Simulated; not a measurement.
## Run report: Cs$_{8}$Sb$_{2}$Ca$_{6}$F$_{24}$, single-point calculation (part 1 of 2)

Cs$_{8}$Sb$_{2}$Ca$_{6}$F$_{24}$ (defect cell, 40 atoms in the cell), computed with DFT, HSE06, PAW, plane waves (unnamed code).

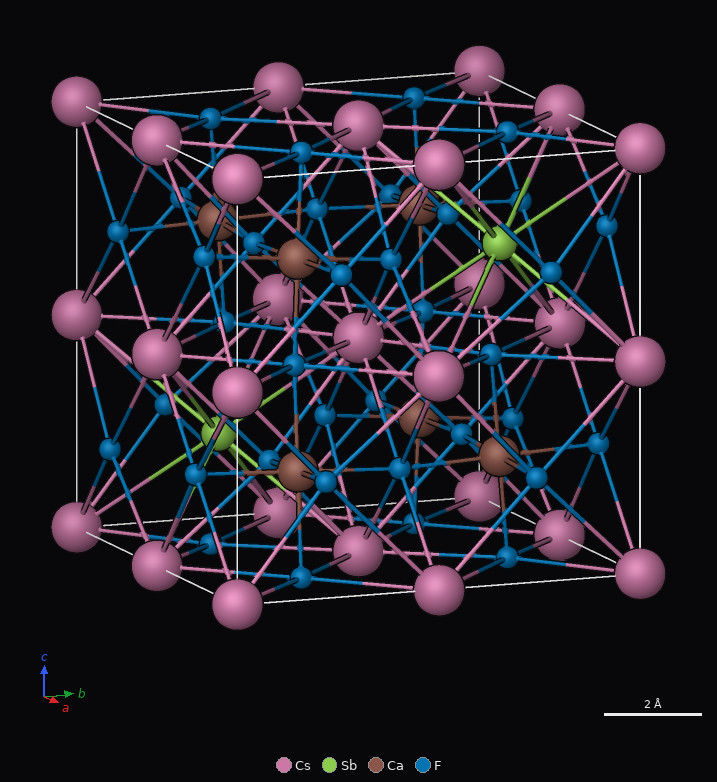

Fig. 1: The input geometry (ball-and-stick view of the cell of the calculation, seen at an oblique angle).

Input
```yaml
crystal:
  lattice:
    - [8.988828, 0.000000, 0.000000]
    - [0.000000, 8.988828, 0.000000]
    - [0.000000, 0.000000, 8.988828]
  atoms:
    - { symbol: Cs, position: [0.000927, 0.000051, 0.001009] }
    - { symbol: Cs, position: [0.000435, 0.000386, 0.499521] }
    - { symbol: Cs, position: [0.997560, 0.502357, 0.997704] }
    - { symbol: Cs, position: [0.999624, 0.500532, 0.500986] }
    - { symbol: Cs, position: [0.498898, 0.000497, 0.000814] }
    - { symbol: Cs, position: [0.498243, 0.001627, 0.498148] }
    - { symbol: Cs, position: [0.501189, 0.500105, 0.999488] }
    - { symbol: Cs, position: [0.501061, 0.500688, 0.500860] }
    - { symbol: Sb, position: [0.247411, 0.253773, 0.247796] }
    - { symbol: Sb, position: [0.750124, 0.751321, 0.750332] }
    - { symbol: Ca, position: [0.249792, 0.250544, 0.749259] }
    - { symbol: Ca, position: [0.249975, 0.749967, 0.250046] }
    - { symbol: Ca, position: [0.250330, 0.750557, 0.749918] }
    - { symbol: Ca, position: [0.749305, 0.250411, 0.250045] }
    - { symbol: Ca, position: [0.749823, 0.249369, 0.750131] }
    - { symbol: Ca, position: [0.749840, 0.750429, 0.250223] }
    - { symbol: F, position: [0.271725, 0.224285, 0.994486] }
    - { symbol: F, position: [0.228041, 0.276376, 0.503853] }
    - { symbol: F, position: [0.241770, 0.741591, 0.999714] }
    - { symbol: F, position: [0.258180, 0.758082, 0.500358] }
    - { symbol: F, position: [0.755510, 0.256697, 0.000586] }
    - { symbol: F, position: [0.744308, 0.243474, 0.499708] }
    - { symbol: F, position: [0.727930, 0.779357, 0.005560] }
    - { symbol: F, position: [0.771620, 0.721260, 0.494607] }
    - { symbol: F, position: [0.994609, 0.222591, 0.271741] }
    - { symbol: F, position: [0.000309, 0.258698, 0.756532] }
    - { symbol: F, position: [0.999829, 0.743810, 0.244558] }
    - { symbol: F, position: [0.005434, 0.777442, 0.725987] }
    - { symbol: F, position: [0.504003, 0.277048, 0.229011] }
    - { symbol: F, position: [0.499460, 0.241127, 0.742652] }
    - { symbol: F, position: [0.500251, 0.756339, 0.255482] }
    - { symbol: F, position: [0.495160, 0.724383, 0.774481] }
    - { symbol: F, position: [0.226849, 0.992725, 0.225794] }
    - { symbol: F, position: [0.257328, 0.000591, 0.742156] }
    - { symbol: F, position: [0.276669, 0.506749, 0.277666] }
    - { symbol: F, position: [0.242766, 0.500396, 0.756826] }
    - { symbol: F, position: [0.740622, 0.000396, 0.259575] }
    - { symbol: F, position: [0.777706, 0.006770, 0.777466] }
    - { symbol: F, position: [0.758968, 0.500171, 0.240313] }
    - { symbol: F, position: [0.723713, 0.491848, 0.726033] }
  symmetry: { detect: false }
kpoints:
  mp_grid: { grid: [1, 1, 1], shift: [0.25, 0.25, 0.25] }
hamiltonian:
  xc: hse06
scf:
  occupations: { method: fermi_dirac, width: 0.01 }
output:
  forces: true
  eigenvalues: true
  populations: true
  eigenstates: { kpoints: [[0.25, 0.25, 0.25]], e_range: [-6.0, 6.0], localisation: true }
```

Hardware: 8 threads of Intel Xeon @ 2.50GHz, 14 GiB of memory available, shared host.

Run as:
```bash
dft run in.yaml --threads 8 --pin off --max-ram 13300MiB --runs-dir r --events-out ev --progress --plain
```

Output
```
Pseudopotentials: kind: paw
Functional definition: HSE06
  parameter a = 0.25
  parameter omega = 0.11/bohr
  exchange = pbe_x - a*pbe_x_sr(omega) + a*exact_x_sr(omega)
  correlation = pbe_c
Crystal: 40 atoms, lattice volume = 726.289 Å³
Basis set: ecut = 420 eV, 14147 PW (Γ), exchange–correlation on 128×128×128 points (8 copies of the dense FFT grid, shifted against one another)
Bands: 205, of which v1, the nominal top of the filled ones, is band 165 counted from 1 (164 counted from 0)
Symmetry: 1 space group operations
k-points: 1
Non-local potential: Cs, projectors of the file, l = 0: 3, l = 1: 2, l = 2: 2, l = 3: 2
Non-local potential: Sb, projectors of the file, l = 0: 2, l = 1: 2, l = 2: 2, l = 3: 2
Non-local potential: Ca, projectors of the file, l = 0: 3, l = 1: 2, l = 2: 2
Non-local potential: F, projectors of the file, l = 0: 2, l = 1: 2, l = 2: 1
PAW form: soft (Blöchl's): semilocal exchange-correlation on the pseudo side does not see the compensation charge
PAW frozen core: Cs, regenerated for the run's functional, and the local potential with it (the file was generated under x = pbe(κ = 0.804, μ = 0.2195149727645171), c = pbe(β = 0.06672455060314922))
PAW frozen core: Sb, regenerated for the run's functional, and the local potential with it (the file was generated under x = pbe(κ = 0.804, μ = 0.2195149727645171), c = pbe(β = 0.06672455060314922))
PAW frozen core: Ca, regenerated for the run's functional, and the local potential with it (the file was generated under x = pbe(κ = 0.804, μ = 0.2195149727645171), c = pbe(β = 0.06672455060314922))
PAW frozen core: F, regenerated for the run's functional, and the local potential with it (the file was generated under x = pbe(κ = 0.804, μ = 0.2195149727645171), c = pbe(β = 0.06672455060314922))
PAW one-centre angular grid: Cs, 194 points (default); XC on 96 Gauss nodes
PAW one-centre angular grid: Sb, 590 points (default); XC on 64 Gauss nodes
PAW one-centre angular grid: Ca, 110 points (default); XC on 64 Gauss nodes
PAW one-centre angular grid: F, 110 points (default); XC on 64 Gauss nodes
Initial density: superposition of atomic densities (neutral atoms: chi_scale 0, normalization atom), corrected by the library's trained network
Initial wavefunctions: pseudopotential atomic-orbital guess
Functional: x = pbe(κ = 0.804, μ = 0.2195149727645171), c = pbe(β = 0.06672455060314922), warm-up for x = pbe(κ = 0.804, μ = 0.2195149727645171) + 0.25 (exact − pbe) at short range (hse, ω = 0.20786987370883472 Å⁻¹), c = pbe(β = 0.06672455060314922); HSE06 as pw.x's `hse` composes it (authors' and Libxc's form: `xc: wpbeh`)
SCF iter   1: F=—  HF=-88692.494666 eV  |F-HF|=—  |Δ(HF+E_count)|=         —  Δρ=4.20e-3  dr2=3.14e-1  ethr=1.77e-3  ⟨swp⟩=17.0  Hψ=1184  notcnv=0
preconditioner: auto → none  [insulator: Δε(μ)=0.343 eV  Ē_g=10.676 eV  σ=0.010 eV  W_gap=1.00  n_scr=170 (ndim 8)  ℏωp=19.4 eV  f_vac=0.029  D(μ)=0.00/eV (n_scr^D=0)]
SCF iter   2: F=—  HF=-88692.621822 eV  |F-HF|=—  |Δ(HF+E_count)|=   1.27e-1  Δρ=1.03e-2  dr2=3.61e0  ethr=9.52e-5  ⟨swp⟩=8.0  Hψ=654  notcnv=0  defer=6
SCF iter   3: F=—  HF=-88692.807483 eV  |F-HF|=—  |Δ(HF+E_count)|=   1.86e-1  Δρ=1.13e-2  dr2=4.72e0  ethr=9.52e-5  ⟨swp⟩=7.0  Hψ=644  notcnv=0
SCF iter   4: F=—  HF=-88692.661929 eV  |F-HF|=—  |Δ(HF+E_count)|=   1.46e-1  Δρ=1.01e-2  dr2=3.75e0  ethr=9.52e-5  ⟨swp⟩=3.0  Hψ=412  notcnv=0
iter 5 solved again at ethr=7.37e-6 eV; its pass at ethr=9.52e-5 eV (dr2=2.43e-2 eV) is discarded
SCF iter   5: F=—  HF=-88692.406724 eV  |F-HF|=—  |Δ(HF+E_count)|=   2.55e-1  Δρ=1.62e-3  dr2=2.41e-2  ethr=7.37e-6  ⟨swp⟩=6.0  Hψ=965  notcnv=0
SCF iter   6: F=—  HF=-88692.414130 eV  |F-HF|=—  |Δ(HF+E_count)|=   7.41e-3  Δρ=2.77e-3  dr2=2.56e-1  ethr=7.32e-6  ⟨swp⟩=6.0  Hψ=522  notcnv=0  recentre
SCF iter   7: F=—  HF=-88692.405784 eV  |F-HF|=—  |Δ(HF+E_count)|=   8.35e-3  Δρ=9.87e-4  dr2=3.19e-2  ethr=7.32e-6  ⟨swp⟩=6.0  Hψ=489  notcnv=0
SCF iter   8: F=—  HF=-88692.404809 eV  |F-HF|=—  |Δ(HF+E_count)|=   9.75e-4  Δρ=3.89e-4  dr2=5.18e-3  ethr=7.32e-6  ⟨swp⟩=2.0  Hψ=409  notcnv=0
SCF iter   9: F=-88692.404635 eV  HF=-88692.404639 eV  |F-HF|=3.87e-6  |Δ(HF+E_count)|=   1.70e-4  Δρ=4.86e-5  dr2=9.08e-6  ethr=1.57e-6  ⟨swp⟩=2.0  Hψ=768  notcnv=0
SCF 1 stopped early in 9 iterations: F = -88692.404635 eV  dr2 = 9.08e-6
  greatest PAW one-centre occupation: 0.997 electrons in one spin orbital (limit 2), on the Sb atom at site 8 (counted from 0), in its partial waves of l = 2
Initial density: handed on by an earlier stage of this run
Initial wavefunctions: those handed on with the density
Functional: x = pbe(κ = 0.804, μ = 0.2195149727645171) + 0.25 (exact − pbe) at short range (hse, ω = 0.20786987370883472 Å⁻¹), c = pbe(β = 0.06672455060314922); HSE06 as pw.x's `hse` composes it (authors' and Libxc's form: `xc: wpbeh`)
Exchange kernel: α = 0.2500, screened, ω = 0.2079 Å⁻¹, Wigner–Seitz truncation, v(0) = 849.2312 eV·Å³, q-mesh 1×1×1, nearest image of the exchange supercell L = 8.99 Å, pair-density grid 45×45×45, without the augmentation charges, whose exchange is taken in its separable form (sized by the pseudopotential files, 64×64×64 at the most)
Frozen-core exchange: fock
SCF iter   1: F=—  HF=-88740.479398 eV  |F-HF|=—  |Δ(HF+E_count)|=         —  Δρ=8.76e-3  dr2=7.26e-1  ethr=2.75e-8  ⟨swp⟩=20.0  Hψ=1626  notcnv=0
preconditioner: auto → none  [insulator: Δε(μ)=0.492 eV  Ē_g=12.940 eV  σ=0.010 eV  W_gap=1.00  n_scr=170 (ndim 8)  ℏωp=19.4 eV  f_vac=0.029  D(μ)=0.00/eV (n_scr^D=0)]
SCF iter   2: F=—  HF=-88740.279823 eV  |F-HF|=—  |Δ(HF+E_count)|=   2.00e-1  Δρ=6.48e-3  dr2=1.14e-1  ethr=2.75e-8  ⟨swp⟩=9.0  Hψ=1196  notcnv=0
SCF iter   3: F=—  HF=-88740.345498 eV  |F-HF|=—  |Δ(HF+E_count)|=   6.57e-2  Δρ=2.32e-3  dr2=2.12e-2  ethr=2.75e-8  ⟨swp⟩=8.0  Hψ=1020  notcnv=0
SCF iter   4: F=—  HF=-88740.339085 eV  |F-HF|=—  |Δ(HF+E_count)|=   6.41e-3  Δρ=9.87e-4  dr2=6.87e-3  ethr=2.75e-8  ⟨swp⟩=5.0  Hψ=726  notcnv=0
SCF iter   5: F=—  HF=-88740.337371 eV  |F-HF|=—  |Δ(HF+E_count)|=   1.71e-3  Δρ=1.75e-4  dr2=1.26e-3  ethr=2.75e-8  ⟨swp⟩=5.0  Hψ=702  notcnv=0
SCF iter   6: F=—  HF=-88740.344275 eV  |F-HF|=—  |Δ(HF+E_count)|=   6.90e-3  Δρ=6.98e-4  dr2=2.44e-3  ethr=2.75e-8  ⟨swp⟩=8.0  Hψ=850  notcnv=0
SCF iter   7: F=—  HF=-88740.343515 eV  |F-HF|=—  |Δ(HF+E_count)|=   7.60e-4  Δρ=1.01e-4  dr2=2.49e-4  ethr=2.75e-8  ⟨swp⟩=5.0  Hψ=627  notcnv=0
SCF iter   8: F=—  HF=-88740.343497 eV  |F-HF|=—  |Δ(HF+E_count)|=   1.87e-5  Δρ=1.51e-5  dr2=1.28e-4  ethr=2.75e-8  ⟨swp⟩=4.0  Hψ=376  notcnv=0
SCF iter   9: F=—  HF=-88740.343729 eV  |F-HF|=—  |Δ(HF+E_count)|=   2.32e-4  Δρ=2.57e-4  dr2=3.10e-3  ethr=4.06e-10  ⟨swp⟩=10.0  Hψ=880  notcnv=0
SCF iter  10: F=—  HF=-88740.344012 eV  |F-HF|=—  |Δ(HF+E_count)|=   2.84e-4  Δρ=5.98e-4  dr2=1.43e-2  ethr=4.06e-10  ⟨swp⟩=8.0  Hψ=807  notcnv=0  recentre
SCF iter  11: F=-88739.873957 eV  HF=-88740.287030 eV  |F-HF|=4.13e-1  |Δ(HF+E_count)|=   5.70e-2  Δρ=3.45e-3  dr2=5.80e-1  ethr=4.06e-10  ⟨swp⟩=8.0  Hψ=1123  notcnv=0
SCF iter  12: F=-88740.340726 eV  HF=-88740.343183 eV  |F-HF|=2.46e-3  |Δ(HF+E_count)|=   5.62e-2  Δρ=3.07e-4  dr2=3.48e-3  ethr=4.06e-10  ⟨swp⟩=7.0  Hψ=1094  notcnv=0
SCF iter  13: F=-88740.343431 eV  HF=-88740.343592 eV  |F-HF|=1.62e-4  |Δ(HF+E_count)|=   4.10e-4  Δρ=1.04e-4  dr2=2.19e-4  ethr=4.06e-10  ⟨swp⟩=6.0  Hψ=870  notcnv=0
SCF iter  14: F=-88740.343576 eV  HF=-88740.343591 eV  |F-HF|=1.56e-5  |Δ(HF+E_count)|=   8.78e-7  Δρ=3.25e-5  dr2=1.97e-5  ethr=4.06e-10  ⟨swp⟩=5.0  Hψ=623  notcnv=0
SCF 2 stopped early in 14 iterations: F = -88740.343576 eV  dr2 = 1.97e-5
  Residual-converged pass: ⟨swp⟩=3.0  Hψ=434  notcnv=0  max |occ|·‖R‖ = 5.5e-6 eV (tolerance 6.7e-6 eV)  dr2=1.97e-5  dr2_onsite=2.71e-7  max |Δocc| = 1.6e-17
  greatest PAW one-centre occupation: 0.997 electrons in one spin orbital (limit 2), on the Sb atom at site 9 (counted from 0), in its partial waves of l = 2
hybrid outer 1: dexx = +1.147e-1 eV, tail = 2.78e-4 eV
```
